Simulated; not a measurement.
# In: one candidate of a structure search

The task: take a trial cell of In to zero force and stress, then test the end with a random kick.

Method: DFT PBE, scalar-relativistic, plane waves, PAW.

**1. The starting structure**

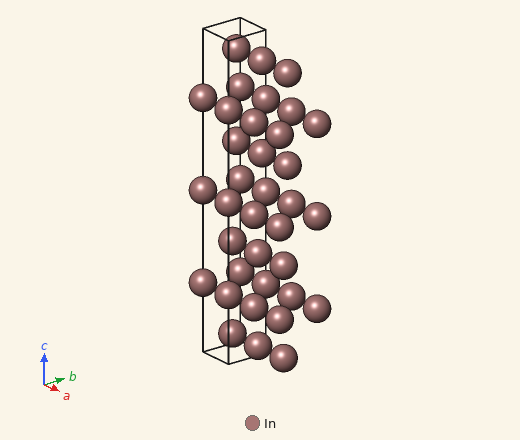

The starting structure, seen slightly off an axis (indium brown). 3×1×1 cells are drawn. Atoms on the faces are drawn again on the opposite ones.

As a file:

```cif
data_structure
_symmetry_space_group_name_H-M 'P 1'
_symmetry_Int_Tables_number 1
_cell_length_a 3.4348
_cell_length_b 3.4348
_cell_length_c 17.9720
_cell_angle_alpha 90.000
_cell_angle_beta 90.000
_cell_angle_gamma 120.000
_cell_volume 183.62
loop_
_atom_site_label
_atom_site_type_symbol
_atom_site_fract_x
_atom_site_fract_y
_atom_site_fract_z
_atom_site_occupancy
In1 In 0.00000 0.00000 0.78571 1
In2 In 0.33333 0.66667 0.92857 1
In3 In 0.66667 0.33333 0.07143 1
In4 In 0.00000 0.00000 0.21429 1
In5 In 0.66667 0.33333 0.35714 1
In6 In 0.00000 0.00000 0.50000 1
In7 In 0.33333 0.66667 0.64286 1
```

Recipe of the guess: close-packed layers stacked ABCACAB|A (P-3m1, No. 164). Its size is a rough estimate.

**2. Probe: one point on a coarse mesh**

input.yaml

```yaml
crystal:
  lattice:
    - [3.43480192, 0.0, 0.0]
    - [-1.71740096, 2.97462572, 0.0]
    - [0.0, 0.0, 17.97198356]
  atoms:
    - { symbol: In, position: [0.0, 0.0, 0.78571429] }
    - { symbol: In, position: [0.33333333, 0.66666667, 0.92857143] }
    - { symbol: In, position: [0.66666667, 0.33333333, 0.07142857] }
    - { symbol: In, position: [0.0, 0.0, 0.21428571] }
    - { symbol: In, position: [0.66666667, 0.33333333, 0.35714286] }
    - { symbol: In, position: [0.0, 0.0, 0.5] }
    - { symbol: In, position: [0.33333333, 0.66666667, 0.64285714] }
basis:
  ecutwfc: 420
kpoints:
  mp_grid: { grid: [6, 6, 1] }
hamiltonian:
  xc: pbe
scf:
  occupations: { method: gaussian, width: 0.1 }
  lower_state_search: "off"
output:
  forces: true
  stress: true
  eigenvalues: true
```

On the command line:

```sh
$ dft run input.yaml --threads 1 --pin off --max-ram 2560MiB --backend cpu --events-out ev --progress --plain --runs-dir out
```

The log of the run, cut to the lines that bear on the results:

```text
[...]
SCF converged after 9 iterations
Free energy (F): -39184.914587 eV
[...]
E sigma→0 (E₀):  -39184.907254 eV
Entropy (-TS):   -0.014666 eV (-2.095 meV/atom)
Fermi energy:    10.175927 eV
[...]
--- Forces (eV/Å), atoms counted from 1 ---
  atom   1  In     0.00000000     0.00000000     0.03963453
  atom   2  In    -0.00000000     0.00000000     0.07167476
  atom   3  In     0.00000000    -0.00000000    -0.07167476
  atom   4  In     0.00000000    -0.00000000    -0.03963453
  atom   5  In     0.00000000     0.00000000     0.01201760
  atom   6  In     0.00000000    -0.00000000     0.00000000
  atom   7  In     0.00000000    -0.00000000    -0.01201760
[...]
--- Stress (GPa, compression-positive) ---
        0.837052       0.000000      -0.000000
        0.000000       0.837052      -0.000000
       -0.000000      -0.000000       4.589834
  P = ⅓ Tr σ = 2.0880 GPa (20.880 kbar)
--- Band table (eV; the first three rows and the last of 7) ---
[...]
```

Run time: 3.1 s. Hardware: 1 thread of Arm Neoverse V2, shared host; peak memory 0.4 GiB.

Read-out: pressure 2.1 GPa, largest force 0.07 eV/Å, gap on this mesh none (metal). The coarse relaxation is skipped.

(Continued in part 2 of 4.)
